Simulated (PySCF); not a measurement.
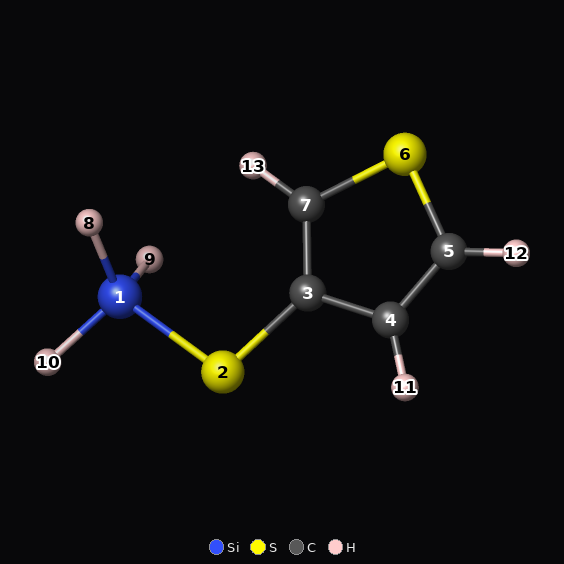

Numbered structure. Computed geometry: PBE0-D3(BJ)/def2-SVP optimisation. No frequency run is at hand to confirm it as a minimum.

> Describe the coordination of atom 1.

Si1 has 4 neighbours (S2 at 2.14, H8 at 1.49, H9 at 1.49, H10 at 1.49 Å); the arrangement is tetrahedral.

> Describe the coordination of atom 7.

C7 has 3 neighbours (C3 at 1.37, S6 at 1.72, H13 at 1.09 Å); the arrangement is trigonal planar.

> Describe the coordination of atom 6.

S6 has 2 neighbours (C5 at 1.72, C7 at 1.72 Å); the arrangement is bent.

> How are the neighbours of atom 2 arranged?

S2 has 2 neighbours (Si1 at 2.14, C3 at 1.77 Å); the arrangement is bent.

> What is the dihedral angle C4–C5–S6–C7?

0° in size, that is syn (eclipsed).

Run time: the PBE0-D3(BJ)/def2-SVP geometry optimisation behind this (13 atoms in its input) took 92 s (wall time) on one thread (processor not recorded).
